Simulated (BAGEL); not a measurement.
# One shape, several levels: MgBrCl (SMILES [Cl][Mg][Br])

We compute a comparison of 3 runs (HF/3-21G, HF/6-31G*, HF/cc-pVTZ) of MgBrCl. 

The results are computed with BAGEL 1.2.2.

5 further runs of the same task are left out: 5 that didn't finish. Runs told in other sessions of the task aren't counted.

## (1) Starting point

The species is MgBrCl (3 atoms), meant as a singlet with charge 0. As SMILES, `[Cl][Mg][Br]`. One bond was lengthened or shortened from a relaxed shape.

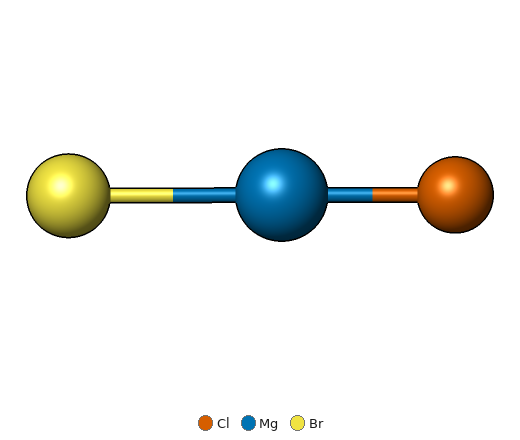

The structure, seen from a chosen angle (chlorine orange, magnesium blue, bromine yellow).

## (2) The energy at HF/3-21G (density fitting with qzvpp-jkfit) (run 1)

input.json

```json
{ "bagel": [

{
  "title": "molecule",
  "basis": "3-21g",
  "df_basis": "qzvpp-jkfit",
  "angstrom": "true",
  "geometry": [
    { "atom": "Cl", "xyz": [       0.995383,       2.210323,       0.777144 ] },
    { "atom": "Mg", "xyz": [       0.148383,       0.325123,       0.115944 ] },
    { "atom": "Br", "xyz": [      -0.885000,      -1.995100,      -0.694800 ] }
  ]
},

{ "title": "hf" },

{ "title": "print", "file": "orbitals.molden", "orbitals": "true" }

]}
```

The run is started by

```
$ BAGEL_NUM_THREADS=1 BAGEL input.json > input.out
```

What it wrote:

```text
* using 1 threads per process

  ===============================================================
  ===============================================================

  *** Geometry ***

  { "atom" : "Cl", "xyz" : [      1.881001,      4.176905,      1.468589 ] },
  { "atom" : "Mg", "xyz" : [      0.280403,      0.614393,      0.219102 ] },
  { "atom" : "Br", "xyz" : [     -1.672408,     -3.770193,     -1.312982 ] },

  Number of auxiliary basis functions:      506

  Since a DF basis is specified, we compute 2- and 3-index integrals:
    o Being stored without compression. Storage requirement is 0.009 GB

  Number of basis functions:       48
  Number of electrons      :       64

    * METHOD: MOLECULE                             0.16

  *** RHF ***

  === Nuclear Repulsion ===
   198.2152896710

      * DIIS with orbital gradients will be used.

  === RHF iteration (3-21g) ===
      0      -3215.91115942          0.01003914           0.04
      1      -3215.96521673          0.00305151           0.04
      2      -3215.97031702          0.00048812           0.04
      3      -3215.97048516          0.00011342           0.04
      4      -3215.97049488          0.00003288           0.04
      5      -3215.97049581          0.00000966           0.04
      6      -3215.97049589          0.00000149           0.04
      7      -3215.97049590          0.00000036           0.04
      8      -3215.97049590          0.00000010           0.04
      9      -3215.97049590          0.00000003           0.04
     10      -3215.97049590          0.00000000           0.04
    * SCF iteration converged.

    * Permanent dipole moment:
           (   -0.077282,    -0.193461,    -0.064630) a.u.

    * METHOD: HF                                   0.57

    * METHOD: PRINT                                0.00

  ===============================================================
```

Wall time 0.86 s (1 thread of Arm Neoverse V2, shared host).

## (3) The energy at HF/6-31G(d) (density fitting with qzvpp-jkfit, spherical functions) (run 2)

hf.json

```json
{ "bagel": [

{
  "title": "molecule",
  "basis": "6-31gs.json",
  "df_basis": "qzvpp-jkfit",
  "angstrom": "true",
  "geometry": [
    { "atom": "Cl", "xyz": [    0.995383,    2.210323,    0.777144 ] },
    { "atom": "Mg", "xyz": [    0.148383,    0.325123,    0.115944 ] },
    { "atom": "Br", "xyz": [   -0.885000,   -1.995100,   -0.694800 ] }
  ]
},
{
  "title": "hf"
},
{
  "title": "print",
  "file": "orbitals.molden",
  "orbitals": "true"
}

]}
```

The basis set 6-31G* is read from a file made from the Basis Set Exchange's data (not shown).

The run is started by

```
$ BAGEL_NUM_THREADS=1 BAGEL hf.json > hf.out
```

What it wrote:

```text
* using 1 threads per process

  ===============================================================
  ===============================================================

  *** Geometry ***

  { "atom" : "Cl", "xyz" : [      1.881001,      4.176905,      1.468589 ] },
  { "atom" : "Mg", "xyz" : [      0.280403,      0.614393,      0.219102 ] },
  { "atom" : "Br", "xyz" : [     -1.672408,     -3.770193,     -1.312982 ] },

  Number of auxiliary basis functions:      506

  Since a DF basis is specified, we compute 2- and 3-index integrals:
    o Being stored without compression. Storage requirement is 0.019 GB

  Number of basis functions:       68
  Number of electrons      :       64

    * METHOD: MOLECULE                             0.22

  *** RHF ***

  === Nuclear Repulsion ===
   198.2152896710

      * DIIS with orbital gradients will be used.

  === RHF iteration (6-31gs.json) ===
      0      -3231.26181658          0.00973221           0.06
      1      -3231.32315735          0.00467511           0.07
      2      -3231.33288624          0.00070700           0.06
      3      -3231.33328765          0.00024819           0.06
      4      -3231.33334803          0.00004937           0.06
      5      -3231.33335130          0.00001436           0.06
      6      -3231.33335153          0.00000368           0.06
      7      -3231.33335155          0.00000066           0.06
      8      -3231.33335155          0.00000015           0.06
      9      -3231.33335155          0.00000004           0.06
     10      -3231.33335155          0.00000001           0.06
     11      -3231.33335155          0.00000000           0.06
    * SCF iteration converged.

    * Permanent dipole moment:
           (   -0.216215,    -0.503083,    -0.173165) a.u.

    * METHOD: HF                                   0.94

    * METHOD: PRINT                                0.01

  ===============================================================
```

Wall time 1.3 s (1 thread of Arm Neoverse V2, shared host).

## (4) The energy at HF/cc-pVTZ (density fitting with qzvpp-jkfit) (run 3)

calc.json

```json
{ "bagel": [

{
  "title": "molecule",
  "basis": "cc-pvtz.json",
  "df_basis": "qzvpp-jkfit",
  "angstrom": "true",
  "geometry": [
    { "atom": "Cl", "xyz": [       0.995383,       2.210323,       0.777144 ] },
    { "atom": "Mg", "xyz": [       0.148383,       0.325123,       0.115944 ] },
    { "atom": "Br", "xyz": [      -0.885000,      -1.995100,      -0.694800 ] }
  ]
},

{ "title": "hf" },

{ "title": "print", "file": "orbitals.molden", "orbitals": "true" }

]}
```

The basis set cc-pVTZ is read from a file made from the Basis Set Exchange's data (not shown).

The run is started by

```
$ BAGEL_NUM_THREADS=1 BAGEL calc.json > calc.out
```

What it wrote:

```text
* using 1 threads per process

  ===============================================================
  ===============================================================

  *** Geometry ***

  { "atom" : "Cl", "xyz" : [      1.881001,      4.176905,      1.468589 ] },
  { "atom" : "Mg", "xyz" : [      0.280403,      0.614393,      0.219102 ] },
  { "atom" : "Br", "xyz" : [     -1.672408,     -3.770193,     -1.312982 ] },

  Number of auxiliary basis functions:      506

  Since a DF basis is specified, we compute 2- and 3-index integrals:
    o Being stored without compression. Storage requirement is 0.050 GB

  Number of basis functions:      111
  Number of electrons      :       64

    * METHOD: MOLECULE                             0.29

  *** RHF ***

  === Nuclear Repulsion ===
   198.2152896710

      * DIIS with orbital gradients will be used.

  === RHF iteration (cc-pvtz.json) ===
      0      -3231.69012665          0.00854802           0.12
      1      -3231.74330102          0.00385213           0.12
      2      -3231.75430724          0.00050651           0.12
      3      -3231.75461726          0.00013192           0.12
      4      -3231.75464083          0.00003902           0.12
      5      -3231.75464304          0.00001117           0.12
      6      -3231.75464323          0.00000258           0.12
      7      -3231.75464324          0.00000083           0.12
      8      -3231.75464324          0.00000026           0.12
      9      -3231.75464324          0.00000007           0.12
     10      -3231.75464324          0.00000002           0.12
     11      -3231.75464324          0.00000001           0.12
    * SCF iteration converged.

    * Permanent dipole moment:
           (   -0.216576,    -0.503265,    -0.173322) a.u.

    * METHOD: HF                                   1.69

    * METHOD: PRINT                                0.02

  ===============================================================
```

Run time: 2.1 s. Hardware: 1 thread of Arm Neoverse V2, shared host; peak memory 0.17 GiB.

## (5) Overview of the runs

```
run                                                              level   energy (Eh)  dipole moment (D)  HOMO energy (eV)  LUMO energy (eV)  wall time
  1                        HF/3-21G (density fitting with qzvpp-jkfit)  -3215.970496               0.55            -10.53             -0.12     0.86 s
  2  HF/6-31G* (density fitting with qzvpp-jkfit, spherical functions)  -3231.333352               1.46            -10.76              0.01      1.3 s
  3                      HF/cc-pVTZ (density fitting with qzvpp-jkfit)  -3231.754643               1.46            -10.76             -0.02      2.1 s
```

## (6) Outcome

| quantity | value |
| --- | --- |
| run 3: total energy | -3231.75464 Eh |
| run 3: dipole moment | 1.46 D |
| run 3: HOMO energy | -10.76 eV |
| run 3: LUMO energy | -0.02 eV |
| run 3: HOMO–LUMO gap | 10.74 eV |

The dipole moment (its size) runs from 0.55 D (HF/3-21G) to 1.46 D (HF/cc-pVTZ). The HOMO–LUMO gap runs from 10.41 eV (HF/3-21G) to 10.77 eV (HF/6-31G*). All runs together took 4.3 s, the longest 2.1 s.
